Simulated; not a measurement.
# Calculations on WH3OF5

**1. Relaxation**

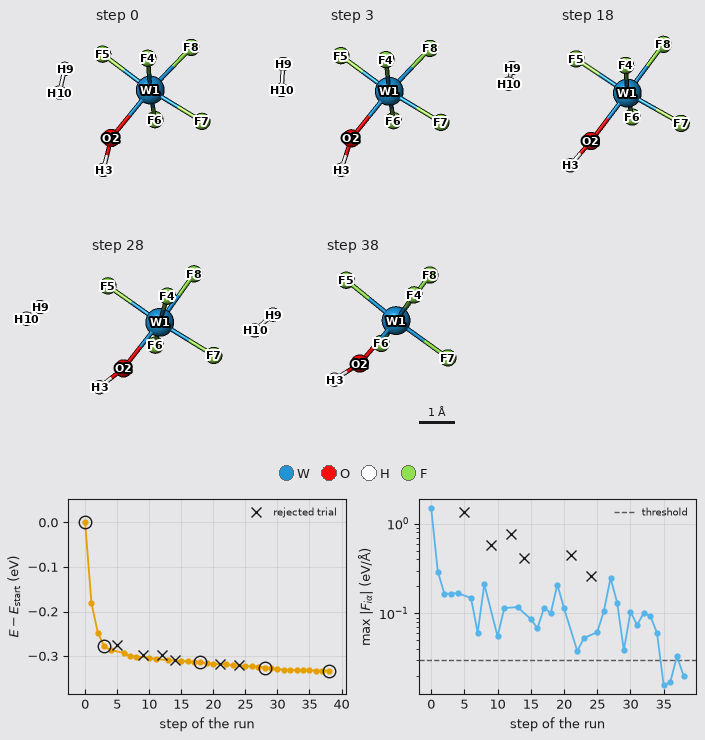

Frames of a relaxation of WH₃OF₅, marked on the history of the run. A ball-and-stick model, seen at a tilt.

The run was meant to prepare an end point of a later path (reaction) calculation, from a guessed geometry; whether the relaxed structure still is that end point isn't judged here.

Method: RKS B3LYP-D4/def2-SVP. (no spin polarisation; force threshold 0.03 eV/Å; at most 50 steps)

> Describe the path.

Over 32 accepted moves (38 points after the start) the energy falls by 0.333 eV. The largest force component goes from 1.5 to 0.02 eV/Å. The line search rejected the trial steps at points 5, 9, 12, 14, 21, 24 of the run, counted from 0. The largest move after the best rigid fit is that of H10, 1.23 Å. Largest moves by element: H 1.23 Å, F 0.93 Å, O 0.49 Å, W 0.31 Å. Some distances before and after: W1–H9 2.935 → 3.690 Å, W1–O2 1.894 → 1.836 Å, H9–H10 0.716 → 0.762 Å, W1–F5 1.856 → 1.868 Å. Bond angles that change, for instance: W1–O2–H3 143.4° → 164.2°, O2–W1–F5 94.5° → 90.2°, F7–W1–F8 86.1° → 89.6°. From step 0 to 3: H9 moves most (0.57 Å), energy −0.278 eV. From step 3 to 18: H atoms move most (0.37 Å), energy −0.036 eV. From step 18 to 28: H10 moves most (0.45 Å), energy −0.012 eV. From step 28 to 38: H10 moves most (0.55 Å), energy −0.007 eV.

```json
{"step": "0", "E − E(0), eV": "0.0000", "largest force component, eV/Å": "1.5069", "note": ""}
{"step": "1", "E − E(0), eV": "-0.1813", "largest force component, eV/Å": "0.2919", "note": ""}
{"step": "2", "E − E(0), eV": "-0.2485", "largest force component, eV/Å": "0.1651", "note": ""}
{"step": "3", "E − E(0), eV": "-0.2782", "largest force component, eV/Å": "0.1666", "note": ""}
{"step": "4", "E − E(0), eV": "-0.2864", "largest force component, eV/Å": "0.1679", "note": ""}
{"step": "5", "E − E(0), eV": "-0.2760", "largest force component, eV/Å": "1.3644", "note": "rejected"}
{"step": "6", "E − E(0), eV": "-0.2929", "largest force component, eV/Å": "0.1488", "note": ""}
{"step": "7", "E − E(0), eV": "-0.3000", "largest force component, eV/Å": "0.0610", "note": ""}
{"step": "8", "E − E(0), eV": "-0.3012", "largest force component, eV/Å": "0.2119", "note": ""}
{"step": "9", "E − E(0), eV": "-0.2966", "largest force component, eV/Å": "0.5851", "note": "rejected"}
{"step": "10", "E − E(0), eV": "-0.3038", "largest force component, eV/Å": "0.0555", "note": ""}
{"step": "11", "E − E(0), eV": "-0.3070", "largest force component, eV/Å": "0.1148", "note": ""}
{"step": "13", "E − E(0), eV": "-0.3091", "largest force component, eV/Å": "0.1176", "note": ""}
{"step": "14", "E − E(0), eV": "-0.3079", "largest force component, eV/Å": "0.4095", "note": "rejected"}
{"step": "16", "E − E(0), eV": "-0.3120", "largest force component, eV/Å": "0.0682", "note": ""}
{"step": "17", "E − E(0), eV": "-0.3135", "largest force component, eV/Å": "0.1163", "note": ""}
{"step": "19", "E − E(0), eV": "-0.3158", "largest force component, eV/Å": "0.2093", "note": ""}
{"step": "20", "E − E(0), eV": "-0.3175", "largest force component, eV/Å": "0.1145", "note": ""}
{"step": "22", "E − E(0), eV": "-0.3188", "largest force component, eV/Å": "0.0380", "note": ""}
{"step": "23", "E − E(0), eV": "-0.3208", "largest force component, eV/Å": "0.0532", "note": ""}
{"step": "25", "E − E(0), eV": "-0.3222", "largest force component, eV/Å": "0.0619", "note": ""}
{"step": "26", "E − E(0), eV": "-0.3233", "largest force component, eV/Å": "0.1065", "note": ""}
{"step": "28", "E − E(0), eV": "-0.3257", "largest force component, eV/Å": "0.1318", "note": ""}
{"step": "29", "E − E(0), eV": "-0.3277", "largest force component, eV/Å": "0.0388", "note": ""}
{"step": "31", "E − E(0), eV": "-0.3306", "largest force component, eV/Å": "0.0746", "note": ""}
{"step": "32", "E − E(0), eV": "-0.3314", "largest force component, eV/Å": "0.1011", "note": ""}
{"step": "34", "E − E(0), eV": "-0.3321", "largest force component, eV/Å": "0.0604", "note": ""}
{"step": "35", "E − E(0), eV": "-0.3324", "largest force component, eV/Å": "0.0158", "note": ""}
{"step": "37", "E − E(0), eV": "-0.3326", "largest force component, eV/Å": "0.0334", "note": ""}
{"step": "38", "E − E(0), eV": "-0.3327", "largest force component, eV/Å": "0.0202", "note": ""}
```

Limits of the set-up: the start holds two separate molecules, 2.2 Å apart at their closest, whose relative position is a soft coordinate.

**2. Relaxation**

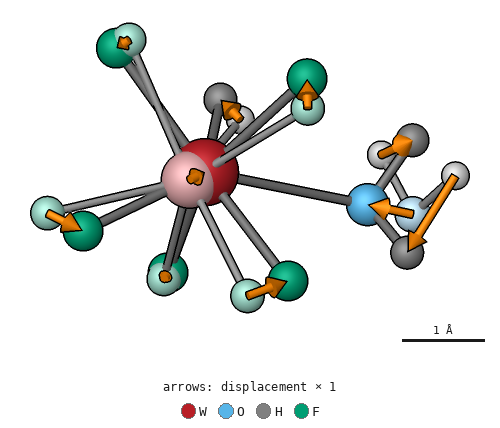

A relaxation of WH3OF5. The starting structure is drawn faded, the final one solid; orange arrows show the displacements, at their true length. The two geometries are superimposed by the best rigid fit.

The picture is a ball-and-stick view, seen from a free direction.

The run was meant to prepare an end point of a later path (reaction) calculation, from a guessed geometry; whether the relaxed structure still is that end point isn't judged here.

All numbers below come from an electronic-structure code, RKS B3LYP-D4/def2-SVP. Settings: no spin polarisation; force threshold 0.03 eV/Å; at most 50 steps.

What did the optimiser do to the structure, and how much energy did it gain?

The atom that moves furthest after the best rigid fit is an H atom (1.12 Å). Largest moves by element: H 1.12 Å, O 0.59 Å, F 0.58 Å, W 0.28 Å. Near-neighbour distances that change, for instance: O–W 3.126 → 2.312 Å, H–W 3.348 → 2.709 Å, H–W 3.098 → 2.855 Å, F–W 1.861 → 1.907 Å. New bonds form, among them: O–W (3.13 → 2.31 Å). Among the angles between lasting bonds that change: F–W–F 138.9° → 150.5°, F–W–F 134.5° → 124.5°, F–W–F 124.9° → 118.0°. After 16 accepted moves (19 points after the start) the energy has fallen by 53.2 kJ/mol. The largest force component goes from 0.78 to 0.02 eV/Å. The line search rejected the trial steps at points 5, 13, 15 of the run, counted from 0. The forces were under the threshold at step 14 (counted from 0), but the run went on from there. Cost: 36 s on 4 threads of Intel(R) Xeon(R) 6975P-C (Granite Rapids) (shared host), peak memory 0.37 GiB.

**3. Path**

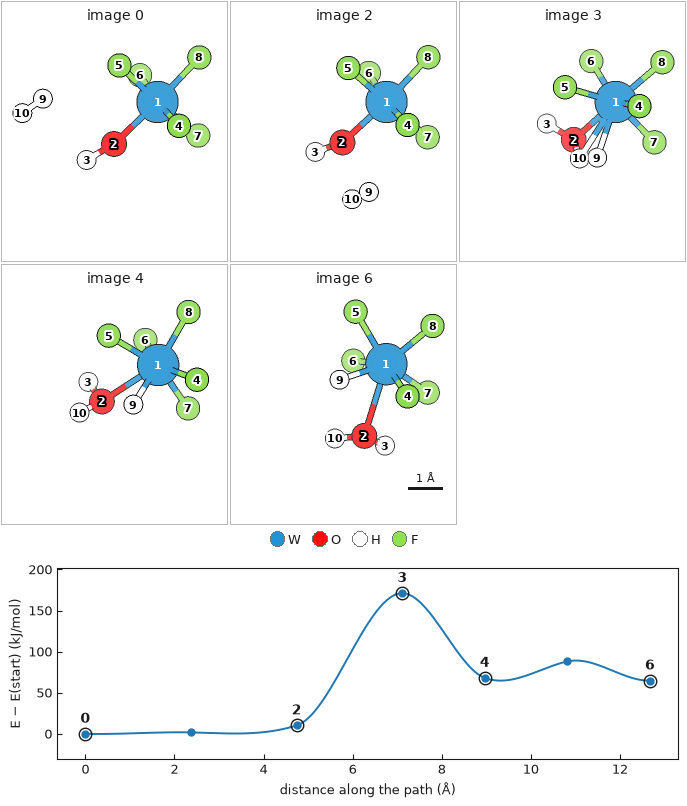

A nudged-elastic-band calculation for WH$_{3}$OF$_{5}$, made up at the start of WHOF5 and H2. Images are numbered from 0 (start) to 6 (end). Style: ball-and-stick. Shown at a tilt.

The calculation used RKS B3LYP-D4/def2-SVP. Settings: 5 movable images; climbing image; force threshold 0.03 eV/Å; iteration limit 60; starting path through a guess of the saddle point.

Question: What happens along the path, and what is the barrier?

Answer: The energy climbs by 171.2 kJ/mol to image 3 and then falls by 106.4 kJ/mol, so the end point sits at +64.8 kJ/mol. The profile has 2 maxima (images 3, 5) with a dip at image 4 (+68.0 kJ/mol), so the process runs in steps. The path has more than one stage, and so few images may leave a stage unresolved. Breaking: H9–H10 (0.76 → 0.96 at the top → 2.41 Å). Forming: O2–H10 (3.22 → 1.29 at the top → 0.97 Å), W1–H9 (3.69 → 1.92 at the top → 1.70 Å). The band converged in 35 iterations. The largest component of the band force went from 25 to 0.022 eV/Å. The climbing image converged on the top of the path. Its vibrational analysis gives one imaginary mode (1164i cm⁻¹), as a transition state must have.

Limits of the set-up: the start holds two separate molecules, 2.5 Å apart at their closest, whose relative position is a soft coordinate.
